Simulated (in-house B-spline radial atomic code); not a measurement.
System: Am⁵⁷⁺ (Z = 95, 38 electrons), configuration [Kr] 4d2 (open shells shared over both j by 2j + 1). Theory: Dirac-Coulomb exchange-only LDA (Slater), spherical fractional occupations, Fermi nucleus, basis-set limit (computed with an in-house B-spline radial code).

```
Z = 95
electrons = 38.0
configuration = [Kr] 4d2
hamiltonian = dirac
method = lda,
spin_polarised = False
nucleus = fermi
rms_radius = 5.9048
mass_number = 243
atomic_mass = 243.061379889
speed_of_light = 137.035999084
```

Wanted: the large and small radial components of the 4d3/2 spinor.

The spinor has κ = 2: the large component has l = 2 and 1 radial node (r = 0.149 bohr), the small one has l = 1. The small component carries 0.44 % of the norm; ⟨r⟩ = 0.286 bohr and the eigenvalue is −3525 eV.

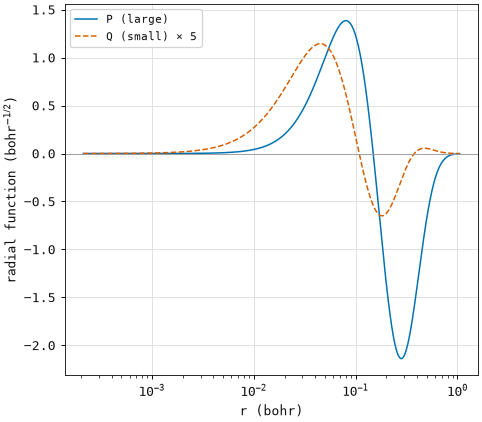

The calculation behind this took 0.75 s (wall time) on one thread (processor not recorded).
